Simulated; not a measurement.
## Electronic structure of Mo₃H in real space

```cif
data_structure
_symmetry_space_group_name_H-M 'P 1'
_symmetry_Int_Tables_number 1
_cell_length_a 4.3906
_cell_length_b 3.0039
_cell_length_c 6.7980
_cell_angle_alpha 90.000
_cell_angle_beta 102.431
_cell_angle_gamma 90.000
_cell_volume 87.56
loop_
_atom_site_label
_atom_site_type_symbol
_atom_site_fract_x
_atom_site_fract_y
_atom_site_fract_z
_atom_site_occupancy
H1 H 0.00000 0.00000 0.50000 1
H2 H 0.50000 0.50000 0.50000 1
Mo1 Mo 0.40084 0.00000 0.68086 1
Mo2 Mo 0.90084 0.50000 0.68086 1
Mo3 Mo 0.09916 0.50000 0.31914 1
Mo4 Mo 0.59916 0.00000 0.31914 1
Mo5 Mo 0.00000 0.00000 0.00000 1
Mo6 Mo 0.50000 0.50000 0.00000 1
```

Space group C2/m; a generated structure, not necessarily the stable one; changed on purpose from its base cell (volume × 0.88, shape and atoms relaxed); computed pressure about 42 GPa in this cell; computed without spin polarisation.

Method: DFT PBE, scalar-relativistic, plane waves, PAW.

In a PAW calculation such maps are meaningful between the atoms, not at the nuclei.

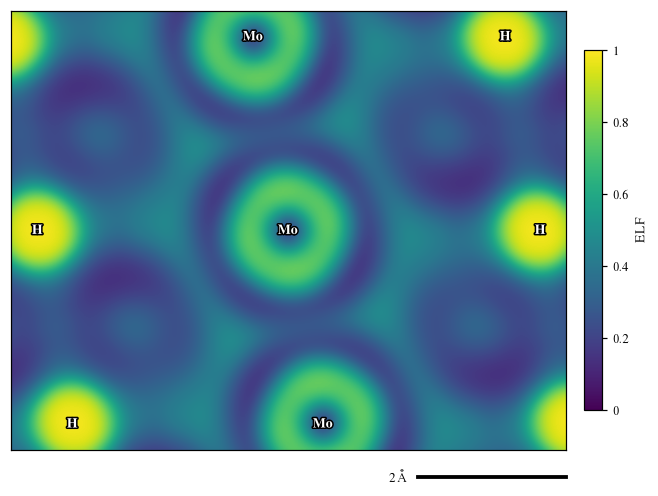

Figure 1. ELF on the (110) plane of the conventional cell.

### Describe what can be read from this map.

The plane passes through H and Mo nuclei.
Mo–Mo (2.66 Å): the ELF is about 0.25 at the midpoint; no shared electron pair shows on this line.
The features right at Mo lie inside the PAW spheres, where the map follows smoothed inner orbitals and isn't to be read closely.

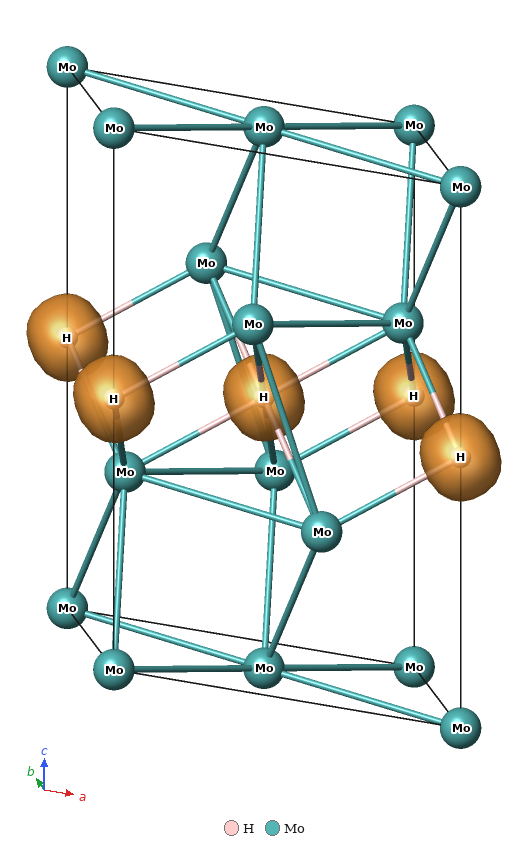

Figure 2. Isosurface of the ELF at 0.7 (orange), seen slightly off an axis. Core shells and regions of very low density are left out. Sticks mark near contacts.

### Where are the electrons localised?

The ELF exceeds this value in two regions around hydrogen nuclei, counted in one cell of 8 atoms. Any copies at cell faces, edges or corners count once. Profiles from the grid: Mo–H (1.92 Å): the ELF climbs to about 0.95 towards the hydrogen. Mo–Mo (2.60 Å): the ELF is about 0.30 at the midpoint; no localised pair shows between them.

### Metal or insulator at this level of theory?

It is gapless in this calculation (a metal or semimetal).

Cost: the PBE fixed-volume relaxation behind this (4 atoms in its input) took 67 s of wall time on one thread of Arm Neoverse V2, with a peak memory of 0.54 GiB. Command: `dft run input.yaml --threads 1 --pin off --max-ram 2560MiB --backend cpu --events-out ev --progress --plain --runs-dir out`. The host was shared, and the program was a development build.
